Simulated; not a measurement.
# Neighbours in CsH, shell by shell

CsH, hexagonal, space group P6₃/mmc (No. 194), a = 5.096 Å and c = 6.079 Å. This is the relaxed structure, by LDA.

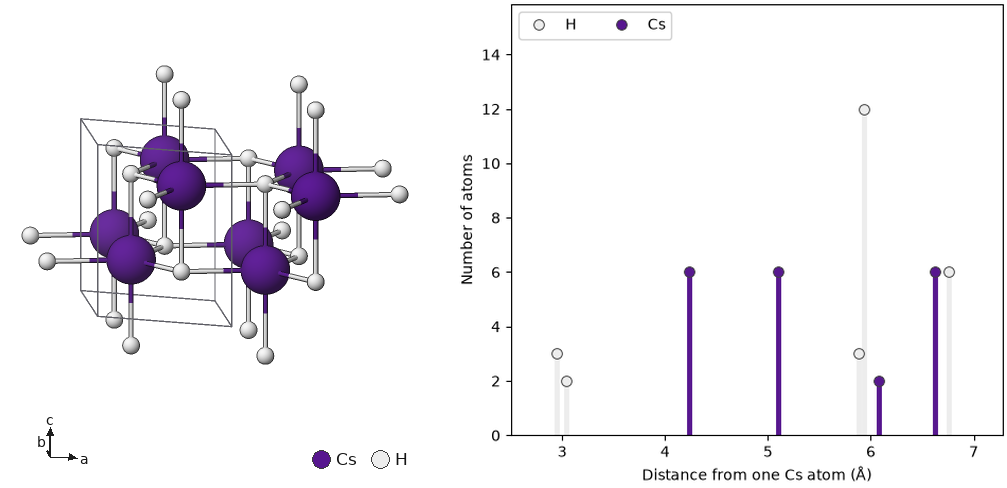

Counting outward from one Cs, the atoms come in shells: 3 H at 2.94 Å, 2 H at 3.04 Å, 6 Cs at 4.23 Å and 6 Cs at 5.10 Å. A pair distribution function has its peaks at these distances, each broadened by the atoms' motion. The nearest other Cs atoms lie 4.23 Å away, 1.44 times as far as the first shell.

| distance (Å) | element | atoms |
| --- | --- | --- |
| 2.942 | H | 3 |
| 3.040 | H | 2 |
| 4.230 | Cs | 6 |
| 5.096 | Cs | 6 |
| 5.885 | H | 3 |
| 5.934 | H | 12 |
| 6.079 | Cs | 2 |
| 6.623 | Cs | 6 |
| 6.754 | H | 6 |

The structure was constructed for the calculation and doesn't come from an experiment.

The run (cell relaxation, LDA, CsH, 4 atoms, k-mesh 6×6×4, cutoff 420 eV) took 2.7 s on 4 threads of Arm Neoverse V2, shared host.
